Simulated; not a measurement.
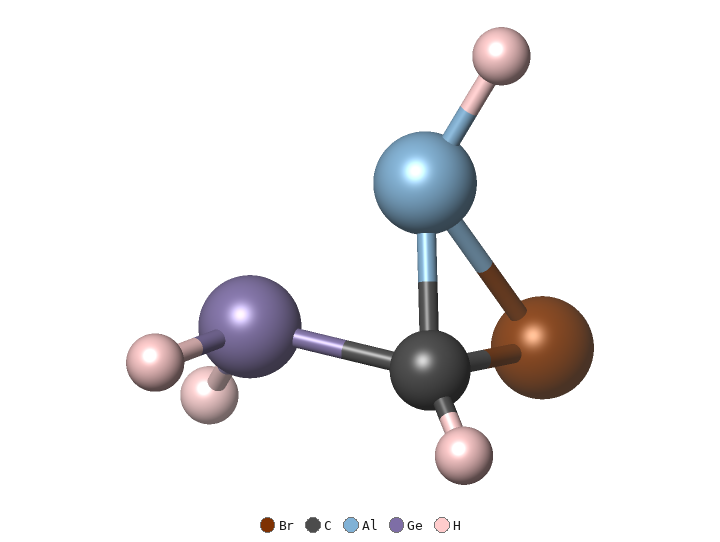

The structure as it stands in the input.

Input file:

```yaml
crystal:
  periodic: [false, false, false]
  atoms:
    - {symbol: Br, position_ang: [-1.860469, 1.049101, 0.348912]}
    - {symbol: C, position_ang: [-0.189907, 0.589741, -0.708610]}
    - {symbol: Al, position_ang: [0.570901, 0.806562, 1.063672]}
    - {symbol: Ge, position_ang: [0.269712, -1.276892, -0.060372]}
    - {symbol: H, position_ang: [-0.331600, 0.953257, -1.720648]}
    - {symbol: H, position_ang: [1.135895, 1.893388, 2.052268]}
    - {symbol: H, position_ang: [1.397911, -1.793555, -0.978273]}
    - {symbol: H, position_ang: [-0.900444, -2.278700, -0.052752]}
basis:
  gaussian: {orbitals: "6-31G*"}
hamiltonian: {xc: {name: r2SCAN}}
md: {timestep: 2 fs, n_steps: 30, ensemble: nve, temperature: 300, initial_velocities: maxwell_boltzmann, seed: 848}
```

Command:

```sh
dft run in.yaml --threads 4 --pin off --events-out ev --progress --plain --max-ram 10444MiB
```

Output (its end):

```
mean field -134243.44546525 eV, -4933.3556273723 hartree, gradient 1.8e-5 eV, S^2 0.000000; 1 other end points of the search recorded, 0 dependent functions left out
the calculation of the forces begins
reference -134243.44547941 eV, -4933.3556278930 hartree; 45, 45 occupied and 67, 67 virtual orbitals, 1260 factors
md step    30: t =    60.00 fs  T =   164.9 K  F+E_penalty+E_count = -134243.44546525 eV  E_kin = 0.127894 eV  conserved = -134243.31757080 eV  (29 SCF iters)
Total energy: -134243.44547941 eV, -4933.3556278930 hartree
Atom 0 at    -1.861498     1.001778     0.335747 Å, force    -0.035587     0.321114     0.161272 eV/Å
Atom 1 at    -0.120199     0.696522    -0.707523 Å, force     0.239365    -0.639196     0.998898 eV/Å
Atom 2 at     0.653655     0.811886     1.055775 Å, force    -0.075887     0.255982     0.260366 eV/Å
Atom 3 at     0.233356    -1.246492    -0.045085 Å, force    -0.554595    -0.247369    -0.296209 eV/Å
Atom 4 at    -0.261697     1.122073    -1.667629 Å, force    -0.084537     0.304468    -1.082625 eV/Å
Atom 5 at     1.211600     1.803264     2.156292 Å, force    -0.006877    -0.006238    -0.013008 eV/Å
Atom 6 at     1.163745    -2.050300    -0.966124 Å, force     0.242543     0.055646    -0.150230 eV/Å
Atom 7 at    -1.156457    -1.954691    -0.081397 Å, force     0.275575    -0.044407     0.121536 eV/Å
Dipole moment:     0.196798     0.100653    -0.033562 e Å
```

The run converged.

Run time: the run behind this (8 atoms in its input) took 32 s of wall time on 4 threads of AMD EPYC 9R45. The host was shared with other jobs. The program was a development build.
